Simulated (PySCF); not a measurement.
# C5H8ClF3Si: what the fields show

```xyz
18

F    -2.8096   -1.1814   -0.3166
C    -2.3906   -0.0294    0.2365
F    -3.4254    0.8159    0.1652
F    -2.1882   -0.2872    1.5338
C    -1.1499    0.4920   -0.4723
Cl   -0.7440    2.0682    0.2595
C     0.0021   -0.4808   -0.3562
C     1.2663   -0.0106   -1.1084
C     2.2135    0.2546    0.0798
Si    0.9665   -0.4981    1.3171
H    -1.4298    0.6880   -1.5144
H    -0.3586   -1.4466   -0.7152
H     1.6470   -0.7962   -1.7582
H     1.0890    0.8754   -1.7166
H     2.4008    1.3163    0.2232
H     3.1806   -0.2314   -0.0191
H     1.2458   -1.8696    1.7408
H     0.4759    0.3272    2.4094
```

Geometry: GFN2-xTB.

These are results of PBE0/pcSseg-1, SCF density, gas phase, non-relativistic in PySCF, not measurements.

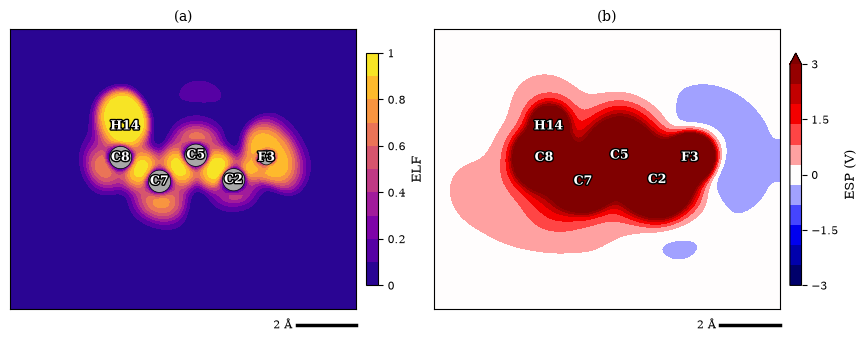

Figure 1. (a) electron localisation function; (b) electrostatic potential on the plane of atoms F3, C2 and C5. Grey discs cover the atomic cores in the ELF map.

### Describe what can be read from this map.

The section cuts through C, F and H sites.
C–F (1.34 Å): the ELF peaks at about 0.85 between the atoms (a polar covalent bond).
C–C (1.51 Å): the ELF peaks at about 0.95 between the atoms; a shared electron pair.
C–H (1.09 Å): the ELF climbs to about 1 towards the hydrogen, as it does in any bond to H; a covalent bond by its length.
The ELF also peaks beside F3, away from the bonds: lone-pair regions.
In this plane, outside the dense part of the molecule, the potential is most negative (−0.6 V) near F3.

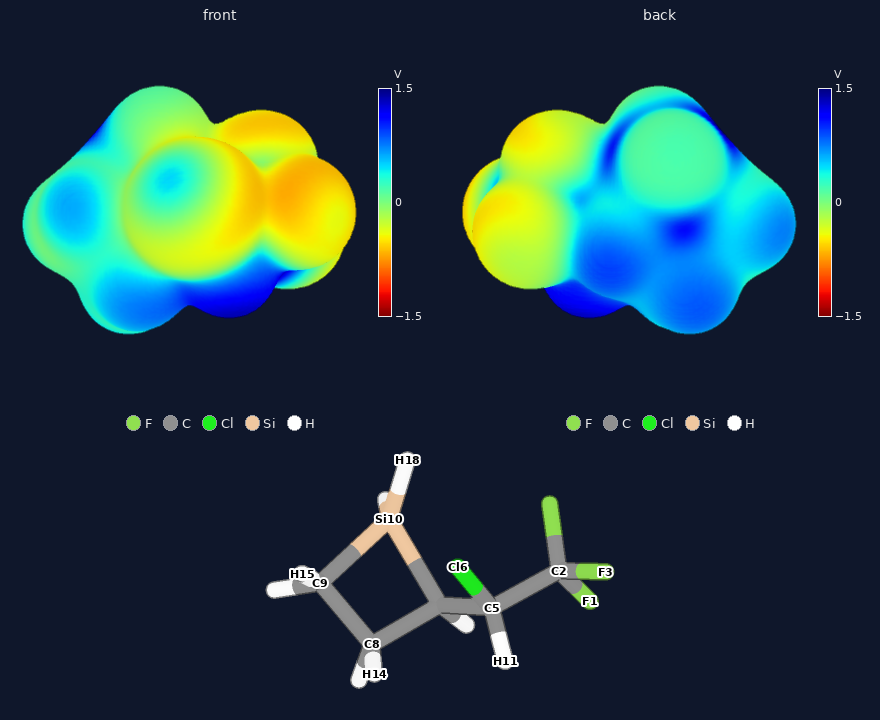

Figure 2. The molecular electrostatic potential painted on the density surface at 0.002 e/bohr³, seen from the front and from behind; the colour scale runs from red (negative) to blue (positive). The bare structure is drawn below in the same view.

### Describe the electrostatic potential map.

The most negative region (about −0.7 V) lies over F3, the most positive (about +1.4 V) over Si10 and H11. Cl6 shows a σ-hole: about +0.5 V at the tip opposite its bond, against about −0.3 V on its flanks.

Cost: the PBE0/pcSseg-1 NMR shielding run behind this (18 atoms in its input) took 1.8 min (wall time) on one thread of Arm Neoverse N1, with a peak memory of 1.1 GiB. The host was shared, so the time is rough.
